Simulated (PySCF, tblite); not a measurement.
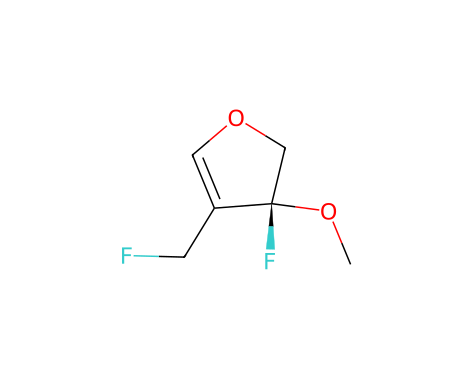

2D structure.

Transcribe the drawing into SMILES.

Answer. CO[C@@]1(F)COC=C1CF

What is the molecular formula?

Answer. C6H8F2O2.

An optimisation with GFN2-xTB gave a structure of which point group?

Answer. C1.

More results for the same structure follow; atom numbers are the same in all pictures, views and colours differ. Computed geometry: GFN2-xTB optimisation. A GFN2-xTB frequency run at this geometry shows a minimum.

## Electronic properties

A GFN2-xTB frequency run at this geometry shows a minimum. Properties computed with PBE0/pcSseg-1, gas phase (PySCF 2.14.0).

What is the HOMO energy (Kohn–Sham orbital)?

Answer. −6.77 eV.

Estimate the LUMO energy (Kohn–Sham orbital).

Answer. 0.24 eV.

Give the dipole moment at this level.

Answer. 2.81 D.

## NMR shielding

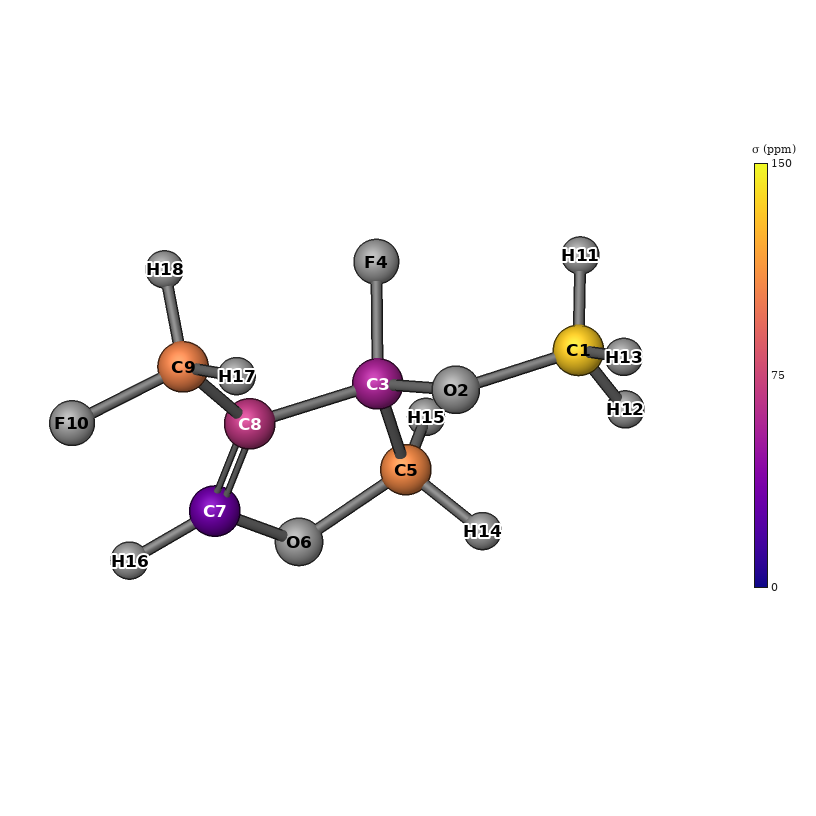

Atoms are coloured by their isotropic NMR shieldings (C only, the others grey). A GFN2-xTB frequency run at this geometry shows a minimum. Properties computed with GIAO PBE0/pcSseg-1 NMR shielding, non-relativistic, gas phase (PySCF 2.14.0).

Which C atom is the most shielded (lowest chemical shift)?

Answer. C1 (134.5 ppm).

Which C atom is the least shielded (highest chemical shift)?

Answer. C7 (32.1 ppm).

How wide is the range of C shifts?

Answer. 102.4 ppm.

List the isotropic NMR shieldings of the C atoms.

```json
{"atom": "C1", "σ (ppm)": "134.5"}
{"atom": "C3", "σ (ppm)": "56.5"}
{"atom": "C5", "σ (ppm)": "107.9"}
{"atom": "C7", "σ (ppm)": "32.1"}
{"atom": "C8", "σ (ppm)": "68.1"}
{"atom": "C9", "σ (ppm)": "105.5"}
```

## Quadrupole coupling

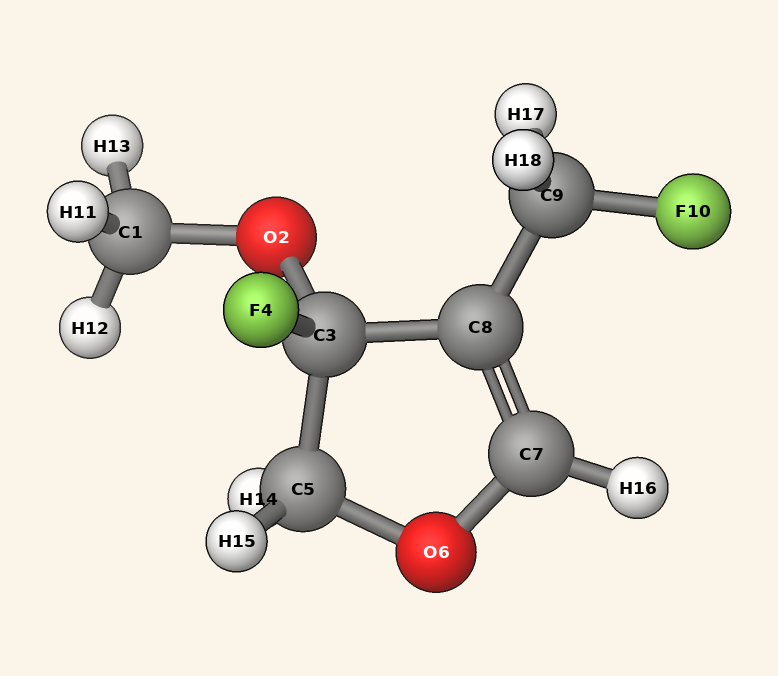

A GFN2-xTB frequency run at this geometry shows a minimum. Electric field gradients from the ground-state density, PBE0/pcSseg-1 (PySCF 2.14.0), non-relativistic apart from any core potentials.

Give the largest field-gradient component, the quadrupole coupling constant and the asymmetry for 17O at O2 (Q = −25.6 mb), 17O at O6 (Q = −25.6 mb), 2H at H11 (Q = 2.86 mb), 2H at H12 (Q = 2.86 mb), 2H at H13 (Q = 2.86 mb), 2H at H14 (Q = 2.86 mb).

| atom | V_zz (a.u.) | e²qQ/h (MHz) | η |
| --- | --- | --- | --- |
| O2 | 1.993 | −11.99 | 0.89 |
| O6 | 1.863 | −11.21 | 0.81 |
| H11 | 0.294 | 0.197 | 0.07 |
| H12 | 0.295 | 0.199 | 0.09 |
| H13 | 0.307 | 0.207 | 0.07 |
| H14 | 0.292 | 0.196 | 0.07 |

## Ring current

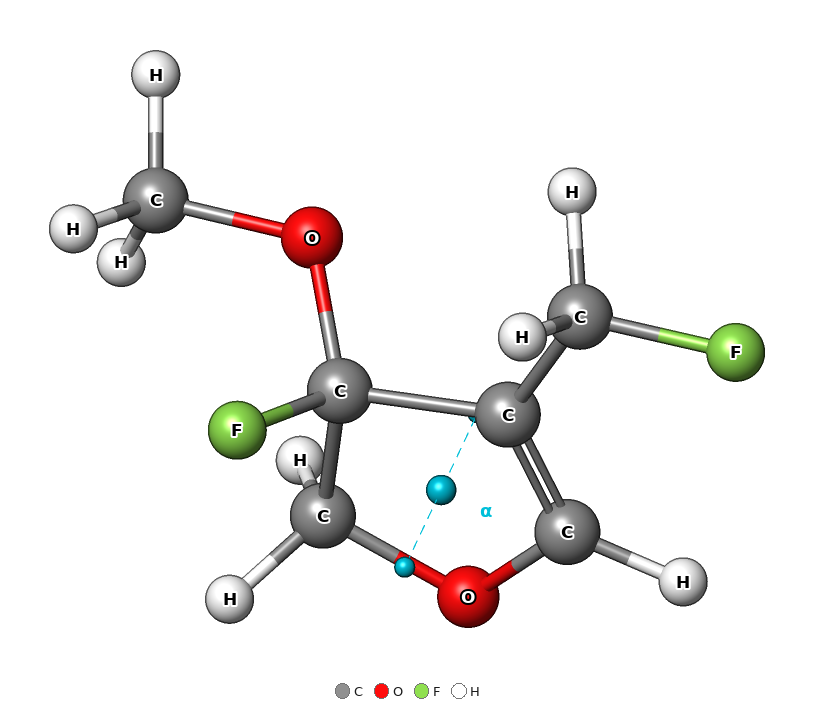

The small points mark where nucleus-independent chemical shifts (NICS) were computed: at the centre of each lettered ring and 1 Å above and below it. A GFN2-xTB frequency run at this geometry shows a minimum. Properties computed with GIAO PBE0/pcSseg-1 NMR shielding, non-relativistic, gas phase (PySCF 2.14.0).

Give NICS(0), NICS(1) and the out-of-plane component NICS(1)zz for each ring (means of the two sides).

```tsv
ring	members	NICS(0)	NICS(1)	NICS(1)zz
α	C4O	−4.3	−3.0	−3.5
```

Values in ppm.

What do the values say about the ring currents?

Answer. Ring α: weak, as in a non-aromatic ring. NICS is one index among several.

Wall-clock times with 18 atoms in the input: PBE0/pcSseg-1 NMR shielding in PySCF, 42 s, on one thread of Arm Neoverse V2. The hosts were shared with other jobs, which can slow a run.
